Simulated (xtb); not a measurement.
## Run report: SiHCl2F, geometry relaxation (part 1 of 2)

System: SiHCl2F.
Method: GFN1-xTB (xtb 6.7.1).

The geometry comes from this level: PBE0-D4/def2-TZVP.

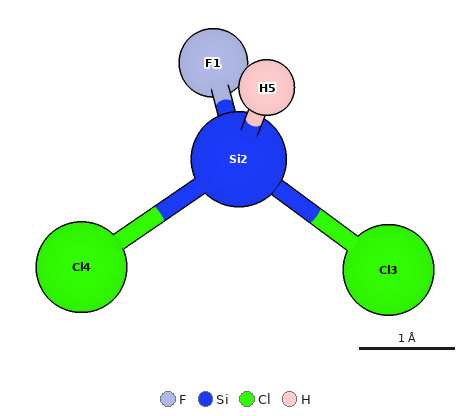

Figure 1. The structure as given in the input (ball-and-stick view, seen at a tilt; atoms are numbered from 1 in the order of the input). Bond lengths as drawn: Cl–Si 2.02 Å, F–Si 1.58 Å and H–Si 1.47 Å.

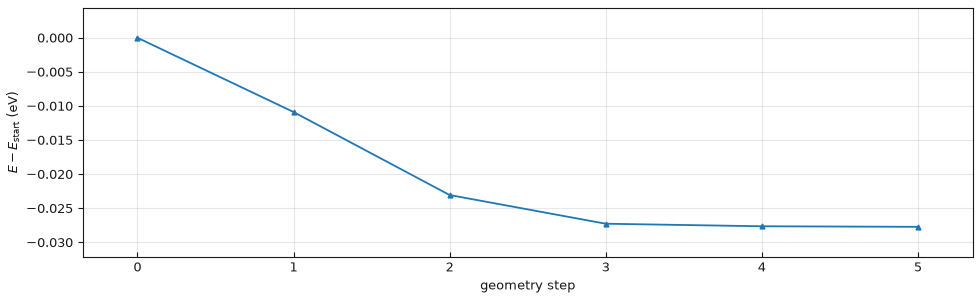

Figure 2. Progress of the relaxation, step by step (steps are counted from 0).

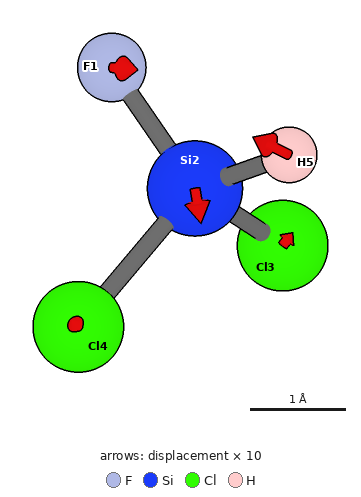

Figure 3. The starting structure with the displacements as red arrows, magnified 10 times (ball-and-stick view, seen at a tilt). The two geometries are laid on each other by the best rigid fit. The largest move after the best rigid fit is that of H5, 0.052 Å. Largest moves by element: H 0.052 Å, Si 0.040 Å, F 0.038 Å, Cl 0.019 Å. Among the contacts that change: Si2–H5 1.467 → 1.437 Å, Si2–Cl3 2.024 → 2.008 Å, F1–Si2 1.581 → 1.592 Å. Among the angles that change: F1–Si2–H5 109.1° → 104.4°, Cl3–Si2–Cl4 110.2° → 113.0°. The energy falls by 0.028 eV in 5 geometry steps. (Atoms are counted from 1 in the order of the input.)

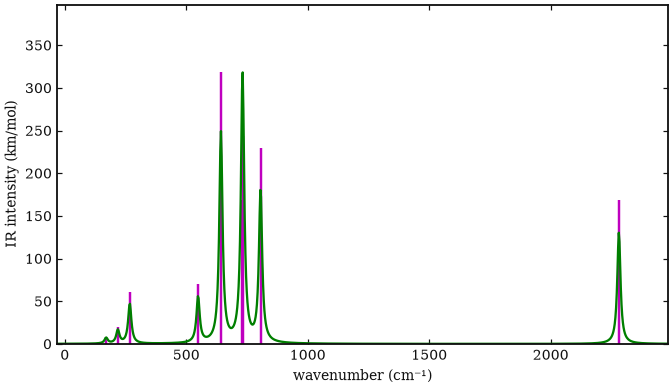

Figure 4. Harmonic infrared spectrum, unscaled: sticks (degenerate modes added up, dark ones marked on the axis) with a Lorentzian envelope of 16 cm⁻¹ full width, scaled to the tallest stick. 9 modes from 170 to 2281 cm⁻¹, none imaginary. The strongest line is at 643 cm⁻¹ (318 km/mol). All modes, in cm⁻¹ (km/mol): 170 (8.6), 218 (20), 267 (61), 549 (70), 643 (318), 731 (169), 732 (243), 806 (230), 2281 (169).

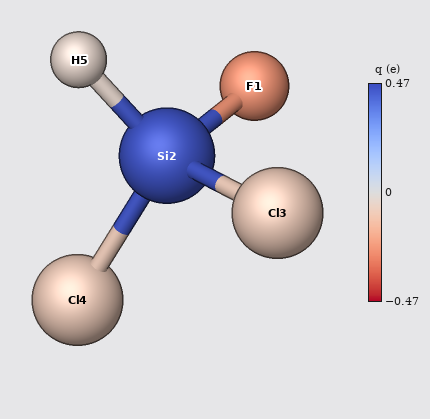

Figure 5. Mulliken charges, as the colour of each atom (ball-and-stick view, seen at a tilt; atoms are numbered from 1 in the order of the input). By element: F −0.24, Si +0.45, Cl −0.08 and H −0.04 e.

The input and output of the run follow.

**Input (struc.tmol)**
```
$coord
      0.067085277424     -1.290116025282      2.772039252214  f
      0.218641312619     -0.091462744432      0.039306303392  si
     -0.967350803196      3.538134223137      0.248498985388  cl
     -2.065092708991     -2.095139354373     -2.283356076385  cl
      2.840825283150     -0.200499941823     -0.854912098781  h
$end
```

Run as:
```bash
xtb struc.tmol --gfn 1 --ohess | tee out.txt
```

**Output**
```
* xtb version 6.7.1
   ID    Z sym.   atoms
    1    9 f      1
    2   14 si     2
    3   17 cl     3, 4
    4    1 h      5

           -------------------------------------------------
          |                Calculation Setup                |
           -------------------------------------------------

          program call               : xtb struc.tmol --gfn 1 --ohess
          coordinate file            : struc.tmol
          omp threads                :                     1

           -------------------------------------------------
          |                 G F N 1 - x T B                 |
           -------------------------------------------------

      * Hamiltonian:
        H0-scaling (s, p, d)           1.850000    2.250000    2.000000
        zeta-weighting                 0.000000
      * Dispersion:
        s8                             2.400000
        a1                             0.630000
        a2                             5.000000
        s9                             0.000000
      * Repulsion:
        kExp                           1.500000
        rExp                           1.000000
      * Coulomb:
        alpha                          2.000000
        third order                    atomic
        anisotropic                    false
      * Halogen bond correction:
        rad-scale                      1.300000
        damping                        0.440000

          ...................................................
          :                      SETUP                      :
          :.................................................:
          :  # basis functions                  36          :
          :  # atomic orbitals                  33          :
          :  # shells                           13          :
          :  # electrons                        26          :
          :  # halogen bonds                     0          :
          :  max. iterations                   250          :
          :  Hamiltonian                  GFN1-xTB          :
          :  restarted?                      false          :
          :  GBSA solvation                  false          :
          :  PC potential                    false          :
          :  electronic temp.          300.0000000     K    :
          :  accuracy                    1.0000000          :
          :  -> integral cutoff          0.2500000E+02      :
          :  -> integral neglect         0.1000000E-07      :
          :  -> SCF convergence          0.1000000E-05 Eh   :
          :  -> wf. convergence          0.2000000E-04 e    :
          :  Broyden damping             0.4000000          :
          :  net charge                          0          :
          :  unpaired electrons                  0          :
          ...................................................

 iter      E             dE          RMSdq      gap      omega  full diag
   1    -16.3044204 -0.163044E+02  0.749E+00    8.41       0.0  T
   2    -16.3122628 -0.784234E-02  0.425E+00    8.67       1.0  T
   3    -16.3082746  0.398815E-02  0.104E+00    8.34       1.0  T
   4    -16.3142035 -0.592889E-02  0.220E-01    8.48       1.0  T
   5    -16.3142658 -0.623325E-04  0.521E-02    8.51       1.0  T
   6    -16.3142713 -0.550619E-05  0.840E-03    8.51       5.3  T
   7    -16.3142717 -0.392732E-06  0.353E-04    8.51     126.7  T
   8    -16.3142717 -0.669509E-10  0.187E-04    8.51     238.8  T
   9    -16.3142717 -0.314735E-10  0.183E-06    8.51   24489.3  T

   *** convergence criteria satisfied after 9 iterations ***

         #    Occupation            Energy/Eh            Energy/eV
      -------------------------------------------------------------
         1        2.0000           -0.9181644             -24.9845
       ...           ...                  ...                  ...
         7        2.0000           -0.5377375             -14.6326
         8        2.0000           -0.5020258             -13.6608
         9        2.0000           -0.4951526             -13.4738
        10        2.0000           -0.4837702             -13.1641
        11        2.0000           -0.4787114             -13.0264
        12        2.0000           -0.4669001             -12.7050
        13        2.0000           -0.4660620             -12.6822 (HOMO)
        14                         -0.1533118              -4.1718 (LUMO)
        15                         -0.1478593              -4.0235
        16                         -0.1315956              -3.5809
        17                         -0.0829128              -2.2562
        18                         -0.0580095              -1.5785
       ...                                ...                  ...
        33                          1.3029687              35.4556
      -------------------------------------------------------------
                  HL-Gap            0.3127502 Eh            8.5104 eV
             Fermi-level           -0.3096869 Eh           -8.4270 eV

 SCC (total)                   0 d,  0 h,  0 min,  0.006 sec
 SCC setup                      ...        0 min,  0.000 sec (  1.056%)
 Dispersion                     ...        0 min,  0.000 sec (  0.376%)
 classical contributions        ...        0 min,  0.000 sec (  0.182%)
 integral evaluation            ...        0 min,  0.002 sec ( 26.000%)
 iterations                     ...        0 min,  0.002 sec ( 30.552%)
 molecular gradient             ...        0 min,  0.002 sec ( 39.766%)
 printout                       ...        0 min,  0.000 sec (  1.934%)

         :::::::::::::::::::::::::::::::::::::::::::::::::::::
         ::                     SUMMARY                     ::
         :::::::::::::::::::::::::::::::::::::::::::::::::::::
         :: total energy             -16.267036503473 Eh    ::
         :: gradient norm              0.020295724037 Eh/a0 ::
         :: HOMO-LUMO gap              8.510366386525 eV    ::
         ::.................................................::
         :: SCC energy               -16.314271734470 Eh    ::
         :: -> electrostatic           0.013926707360 Eh    ::
         :: repulsion energy           0.049036659697 Eh    ::
         :: dispersion energy         -0.001801428699 Eh    ::
         :: halogen bond corr.         0.000000000000 Eh    ::
         :: add. restraining           0.000000000000 Eh    ::
         :: total charge               0.000000000000 e     ::
         :::::::::::::::::::::::::::::::::::::::::::::::::::::

      -----------------------------------------------------------
     |                   =====================                   |
     |                        A N C O P T                        |
     |                   =====================                   |
     |               Approximate Normal Coordinate               |
     |                Rational Function Optimizer                |
      -----------------------------------------------------------
      -----------------------------------------------------------
     |                   =====================                   |
     |                        A N C O P T                        |
     |                   =====================                   |
     |               Approximate Normal Coordinate               |
     |                Rational Function Optimizer                |
      -----------------------------------------------------------

          ...................................................
          :                      SETUP                      :
          :.................................................:
          :   optimization level            normal          :
          :   max. optcycles                   200          :
          :   ANC micro-cycles                  20          :
          :   degrees of freedom                 9          :
          :.................................................:
          :   RF solver                   davidson          :
          :   write xtbopt.log                true          :
          :   linear?                        false          :
          :   energy convergence         0.5000000E-05 Eh   :
          :   grad. convergence          0.1000000E-02 Eh/α :
          :   maxmium RF displ.          1.0000000          :
          :   Hlow (freq-cutoff)         0.1000000E-01      :
          :   Hmax (freq-cutoff)         5.0000000          :
          :   S6 in model hess.         20.0000000          :
          ...................................................

generating ANC from exact Hessian ...
Using Lindh-Hessian (1995)
 Shifting diagonal of input Hessian by    4.1747858856620744E-003
 Lowest  eigenvalues of input Hessian
    0.000000    0.000000    0.000000    0.000000    0.000000    0.000000
    0.010000    0.016768    0.030720    0.043933    0.067348    0.219254
    0.428310    0.552912    1.732529
 Highest eigenvalues
    0.043933    0.067348    0.219254    0.428310    0.552912    1.732529

........................................................................
.............................. CYCLE    1 ..............................
........................................................................

 iter      E             dE          RMSdq      gap      omega  full diag
   1    -16.3142717 -0.163143E+02  0.826E-07    8.51       0.0  T
   2    -16.3142717 -0.177636E-13  0.407E-07    8.51  100000.0  T
   3    -16.3142717 -0.106581E-13  0.708E-08    8.51  100000.0  T
     SCC iter.                  ...        0 min,  0.001 sec
     gradient                   ...        0 min,  0.002 sec
 * total energy  :   -16.2670365 Eh     change       -0.3197442E-13 Eh
   gradient norm :     0.0202957 Eh/α   predicted     0.0000000E+00 (-100.00%)
   displ. norm   :     0.2716549 α      lambda       -0.2151020E-02
   maximum displ.:     0.2516432 α      in ANC's #1, #5, #6, ...

........................................................................
.............................. CYCLE    2 ..............................
........................................................................

 iter      E             dE          RMSdq      gap      omega  full diag
   1    -16.3180153 -0.163180E+02  0.157E-01    8.19       0.0  T
   2    -16.3180978 -0.824461E-04  0.483E-02    8.19       1.0  T
   3    -16.3181065 -0.877596E-05  0.312E-02    8.18       1.4  T
   4    -16.3181094 -0.284392E-05  0.784E-03    8.18       5.7  T
   5    -16.3181094 -0.136063E-07  0.177E-03    8.18      25.2  T
   6    -16.3181094 -0.326085E-08  0.339E-04    8.18     132.0  T
   7    -16.3181094 -0.208331E-10  0.116E-05    8.18    3839.3  T
   8    -16.3181094 -0.383693E-12  0.103E-06    8.18   43487.8  T
     SCC iter.                  ...        0 min,  0.001 sec
     gradient                   ...        0 min,  0.002 sec
 * total energy  :   -16.2674366 Eh     change       -0.4001087E-03 Eh
   gradient norm :     0.0105306 Eh/α   predicted    -0.1154879E-02 ( 188.64%)
   displ. norm   :     0.2135325 α      lambda       -0.1348587E-02
   maximum displ.:     0.2072994 α      in ANC's #1, #6, #5, ...

........................................................................
.............................. CYCLE    3 ..............................
........................................................................

 iter      E             dE          RMSdq      gap      omega  full diag
   1    -16.3223218 -0.163223E+02  0.652E-02    8.40       0.0  T
   2    -16.3223333 -0.115160E-04  0.298E-02    8.40       1.5  T
   3    -16.3223337 -0.380887E-06  0.145E-02    8.40       3.1  T
   4    -16.3223338 -0.194561E-06  0.533E-03    8.41       8.4  T
   5    -16.3223339 -0.911706E-07  0.141E-03    8.40      31.7  T
   6    -16.3223339 -0.479062E-09  0.188E-04    8.40     238.4  T
   7    -16.3223339 -0.405684E-10  0.543E-06    8.40    8237.8  T
     SCC iter.                  ...        0 min,  0.001 sec
     gradient                   ...        0 min,  0.002 sec
 * total energy  :   -16.2678840 Eh     change       -0.4473982E-03 Eh
   gradient norm :     0.0094644 Eh/α   predicted    -0.7050377E-03 (  57.59%)
   displ. norm   :     0.0495119 α      lambda       -0.3738891E-03
   maximum displ.:     0.0356254 α      in ANC's #6, #3, #5, ...

........................................................................
.............................. CYCLE    4 ..............................
........................................................................

 iter      E             dE          RMSdq      gap      omega  full diag
   1    -16.3190030 -0.163190E+02  0.816E-02    8.40       0.0  T
   2    -16.3190214 -0.184497E-04  0.336E-02    8.39       1.3  T
   3    -16.3190243 -0.283383E-05  0.210E-02    8.40       2.1  T
   4    -16.3190250 -0.713942E-06  0.502E-03    8.40       8.9  T
   5    -16.3190250 -0.270402E-07  0.117E-03    8.40      38.1  T
   6    -16.3190250 -0.529798E-09  0.210E-04    8.40     212.8  T
   7    -16.3190250 -0.392006E-10  0.837E-06    8.40    5340.0  T
   8    -16.3190250 -0.213163E-12  0.271E-06    8.40   16489.9  T
     SCC iter.                  ...        0 min,  0.001 sec
     gradient                   ...        0 min,  0.002 sec
 * total energy  :   -16.2680387 Eh     change       -0.1547131E-03 Eh
   gradient norm :     0.0038216 Eh/α   predicted    -0.1874021E-03 (  21.13%)
   displ. norm   :     0.0180697 α      lambda       -0.2507603E-04
   maximum displ.:     0.0164032 α      in ANC's #1, #6, #3, ...

........................................................................
.............................. CYCLE    5 ..............................
........................................................................
```

Timing: the xtb run behind this (5 atoms in its input) took 0.27 s on one thread of Intel Xeon Platinum 8375C (Ice Lake). The host was shared with other jobs, which can slow a run.
